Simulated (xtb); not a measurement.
# MgSiH3O (SMILES [Mg][O][SiH3]): GFN1-xTB

Aim: the vertical ionisation energy of MgSiH3O at GFN1-xTB, from 2 runs. 

The calculation is run with xtb 6.7.1 later snapshot.

7 further runs of the same task are left out: 1 for a known fault of the program, 6 set aside as unsound or not needed.

**1. The system as given**

MgSiH3O: 6 atoms, total charge 0, spin state doublet. As SMILES, `[Mg][O][SiH3]`. Geometry: a GFN2-xTB relaxation, a rough one for these elements and not checked as a minimum.

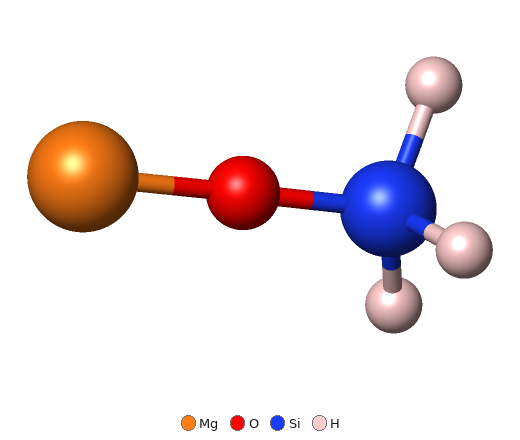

Viewed from a chosen angle; magnesium orange, oxygen red, silicon blue, hydrogen pink.

**2. Energy and gradient at GFN1-xTB**

Input file struc.xyz:

```xyz
6

Mg    -2.441940    -1.293150     0.311260
O     -0.889670    -0.465770     0.110390
Si     0.524920     0.277260    -0.066350
H      1.501150    -0.691670    -0.595740
H      0.345960     1.395340    -1.009380
H      0.959570     0.777980     1.249810
```

The run is started by

```
xtb struc.xyz --gfn1 --grad --uhf 1 > run.log
```

Log:

```text
* xtb version 6.7.1
   ID    Z sym.   atoms
    1   12 Mg     1
    2    8 O      2
    3   14 Si     3
    4    1 H      4-6

           -------------------------------------------------
          |                Calculation Setup                |
           -------------------------------------------------

          program call               : xtb struc.xyz --gfn1 --grad --uhf 1
          coordinate file            : struc.xyz
          omp threads                :                     1

########################################################################
[WARNING] Please study the warnings concerning your input carefully
-1- prog_main_parseArguments: The use of '--gfn1' is discouraged, please use '--gfn 1' next time
########################################################################

           -------------------------------------------------
          |                 G F N 1 - x T B                 |
           -------------------------------------------------

      * Hamiltonian:
        H0-scaling (s, p, d)           1.850000    2.250000    2.000000
        zeta-weighting                 0.000000
      * Dispersion:
        s8                             2.400000
        a1                             0.630000
        a2                             5.000000
        s9                             0.000000
      * Repulsion:
        kExp                           1.500000
        rExp                           1.000000
      * Coulomb:
        alpha                          2.000000
        third order                    atomic
        anisotropic                    false
      * Halogen bond correction:
        rad-scale                      1.300000
        damping                        0.440000

          ...................................................
          :                      SETUP                      :
          :.................................................:
          :  # basis functions                  24          :
          :  # atomic orbitals                  23          :
          :  # shells                           13          :
          :  # electrons                        15          :
          :  # halogen bonds                     0          :
          :  max. iterations                   250          :
          :  Hamiltonian                  GFN1-xTB          :
          :  restarted?                      false          :
          :  GBSA solvation                  false          :
          :  PC potential                    false          :
          :  electronic temp.          300.0000000     K    :
          :  accuracy                    1.0000000          :
          :  -> integral cutoff          0.2500000E+02      :
          :  -> integral neglect         0.1000000E-07      :
          :  -> SCF convergence          0.1000000E-05 Eh   :
          :  -> wf. convergence          0.2000000E-04 e    :
          :  Broyden damping             0.4000000          :
          :  net charge                          0          :
          :  unpaired electrons                  1          :
          ...................................................

 iter      E             dE          RMSdq      gap      omega  full diag
   1     -8.6332617 -0.863326E+01  0.737E+00    4.59       0.0  T
   2     -8.9705701 -0.337308E+00  0.465E+00    3.34       1.0  T
   3     -9.0100370 -0.394669E-01  0.292E+00    5.35       1.0  T
   4     -8.8028334  0.207204E+00  0.405E+00    5.92       1.0  T
   5     -9.0153010 -0.212468E+00  0.899E-01    6.52       1.0  T
   6     -9.0224019 -0.710093E-02  0.295E-01    6.49       1.0  T
   7     -9.0216976  0.704327E-03  0.361E-01    6.25       1.0  T
   8     -9.0223636 -0.666038E-03  0.216E-01    6.39       1.0  T
   9     -9.0223374  0.262395E-04  0.221E-01    6.37       1.0  T
  10     -9.0224812 -0.143841E-03  0.178E-01    6.41       1.0  T
  11     -9.0226626 -0.181401E-03  0.990E-02    6.49       1.0  T
  12     -9.0227163 -0.536214E-04  0.583E-02    6.53       1.0  T
  13     -9.0227414 -0.250809E-04  0.204E-02    6.57       2.0  T
  14     -9.0227448 -0.347800E-05  0.130E-03    6.59      31.3  T
  15     -9.0227448 -0.143553E-07  0.693E-05    6.59     588.9  T
  16     -9.0227448  0.195222E-10  0.848E-05    6.59     481.5  T

   *** convergence criteria satisfied after 16 iterations ***

         #    Occupation            Energy/Eh            Energy/eV
      -------------------------------------------------------------
         1        2.0000           -0.7202277             -19.5984
         2        2.0000           -0.5720544             -15.5664
         3        2.0000           -0.5047873             -13.7360
         4        2.0000           -0.5047628             -13.7353
         5        2.0000           -0.4992482             -13.5852
         6        2.0000           -0.4198600             -11.4250
         7        2.0000           -0.4197850             -11.4229
         8        1.0000           -0.3917602             -10.6603 (HOMO)
         9                         -0.1496134              -4.0712 (LUMO)
        10                         -0.1488489              -4.0504
        11                         -0.1488425              -4.0502
        12                         -0.1060163              -2.8849
        13                         -0.1057926              -2.8788
       ...                                ...                  ...
        23                          1.3579475              36.9516
      -------------------------------------------------------------
                  HL-Gap            0.2421468 Eh            6.5891 eV
             Fermi-level           -0.3380743 Eh           -9.1995 eV

 SCC (total)                   0 d,  0 h,  0 min,  0.004 sec
 SCC setup                      ...        0 min,  0.000 sec (  1.551%)
 Dispersion                     ...        0 min,  0.000 sec (  0.773%)
 classical contributions        ...        0 min,  0.000 sec (  0.157%)
 integral evaluation            ...        0 min,  0.001 sec ( 19.193%)
 iterations                     ...        0 min,  0.002 sec ( 46.742%)
 molecular gradient             ...        0 min,  0.001 sec ( 29.209%)
 printout                       ...        0 min,  0.000 sec (  1.962%)

         :::::::::::::::::::::::::::::::::::::::::::::::::::::
         ::                     SUMMARY                     ::
         :::::::::::::::::::::::::::::::::::::::::::::::::::::
         :: total energy              -8.973099512210 Eh    ::
         :: gradient norm              0.039228223858 Eh/a0 ::
         :: HOMO-LUMO gap              6.589149613847 eV    ::
         ::.................................................::
         :: SCC energy                -9.022744842788 Eh    ::
         :: -> electrostatic           0.065716727284 Eh    ::
         :: repulsion energy           0.051351538393 Eh    ::
         :: dispersion energy         -0.001706207816 Eh    ::
         :: halogen bond corr.         0.000000000000 Eh    ::
         :: add. restraining           0.000000000000 Eh    ::
         :: total charge              -0.000000000001 e     ::
         :::::::::::::::::::::::::::::::::::::::::::::::::::::

           -------------------------------------------------
          |                Property Printout                |
           -------------------------------------------------

    * Orbital Energies and Occupations

         #    Occupation            Energy/Eh            Energy/eV
      -------------------------------------------------------------
         1        2.0000           -0.7202277             -19.5984
         2        2.0000           -0.5720544             -15.5664
         3        2.0000           -0.5047873             -13.7360
         4        2.0000           -0.5047628             -13.7353
         5        2.0000           -0.4992482             -13.5852
         6        2.0000           -0.4198600             -11.4250
         7        2.0000           -0.4197850             -11.4229
         8        1.0000           -0.3917602             -10.6603 (HOMO)
         9                         -0.1496134              -4.0712 (LUMO)
        10                         -0.1488489              -4.0504
        11                         -0.1488425              -4.0502
        12                         -0.1060163              -2.8849
        13                         -0.1057926              -2.8788
        14                         -0.0178211              -0.4849
        15                         -0.0177750              -0.4837
        16                         -0.0045798              -0.1246
        17                          0.1032115               2.8085
        18                          0.1036556               2.8206
        19                          0.1408008               3.8314
       ...                                ...                  ...
        23                          1.3579475              36.9516
      -------------------------------------------------------------
                  HL-Gap            0.2421468 Eh            6.5891 eV
             Fermi-level           -0.3380743 Eh           -9.1995 eV

  Mulliken/CM5 charges         n(s)   n(p)   n(d)
     1      0.48049  0.64662   1.165  0.355  0.000
     2     -0.53583 -0.70497   1.673  4.863  0.000
     3      0.30931  0.05587   1.135  1.770  0.786
     4     -0.08476  0.00068   1.085  0.000  0.000
     5     -0.08449  0.00104   1.084  0.000  0.000
     6     -0.08471  0.00075   1.085  0.000  0.000

Wiberg/Mayer (AO) data.
largest (>0.10) Wiberg bond orders for each atom

 ---------------------------------------------------------------------------
     #   Z sym  total        # sym  WBO       # sym  WBO       # sym  WBO
 ---------------------------------------------------------------------------
     1  12      0.911 --     2      0.740     3      0.129
     2   8      2.325 --     3      1.560     1      0.740
     3  14      4.474 --     2      1.560     4      0.929     6      0.929
                             5      0.928     1      0.129
     4   1      0.988 --     3      0.929
     5   1      0.988 --     3      0.928
     6   1      0.988 --     3      0.929
 ---------------------------------------------------------------------------

Topologies differ in total number of bonds
Writing topology from bond orders to xtbtopo.mol

 dipole moment from electron density (au)
     X       Y       Z
  -1.4892  -0.7946   0.1938  total (Debye):    4.318

           -------------------------------------------------
          | TOTAL ENERGY               -8.973099512210 Eh   |
          | GRADIENT NORM               0.039228223858 Eh/α |
          | HOMO-LUMO GAP               6.589149613847 eV   |
           -------------------------------------------------

------------------------------------------------------------------------
------------------------------------------------------------------------
 total:
 * wall-time:     0 d,  0 h,  0 min,  0.009 sec
 *  cpu-time:     0 d,  0 h,  0 min,  0.009 sec
 * ratio c/w:     1.000 speedup
 SCF:
 * wall-time:     0 d,  0 h,  0 min,  0.004 sec
 *  cpu-time:     0 d,  0 h,  0 min,  0.004 sec
 * ratio c/w:     0.999 speedup
```

Standard error:

```text
normal termination of xtb
```

Wall time 0.022 s (1 thread of Arm Neoverse V1, shared host).

[end of part 1 of 2]
